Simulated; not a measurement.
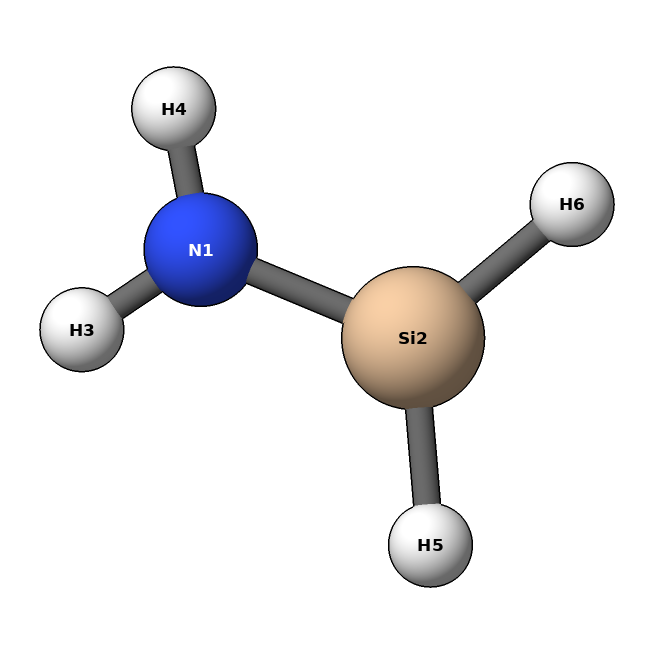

The questions are on Mulliken charges. The species has charge +1 and is a spin singlet. The geometry was computed by an optimisation with PBE0-D4/def2-TZVP. No frequency run is at hand to confirm it as a minimum. Level of theory: RKS PBE0-D4/def2-TZVP.

**Which atom carries the highest charge (most positive or least negative)?**

Si2 (0.55 e).

**And the lowest?**

N1 (−0.46 e).

List the Mulliken charges.

```csv
atom,value (e)
N1,−0.46
Si2,0.55
H3,0.32
H4,0.32
H5,0.14
H6,0.14
```

Mulliken values depend strongly on the basis set and can even reverse the polarity of a bond.

The PBE0-D4/def2-TZVP relaxation behind this (6 atoms in its input) needed 5.5 s of wall time on 2 threads of Arm Neoverse V1. The host was shared, and the program was a development build.
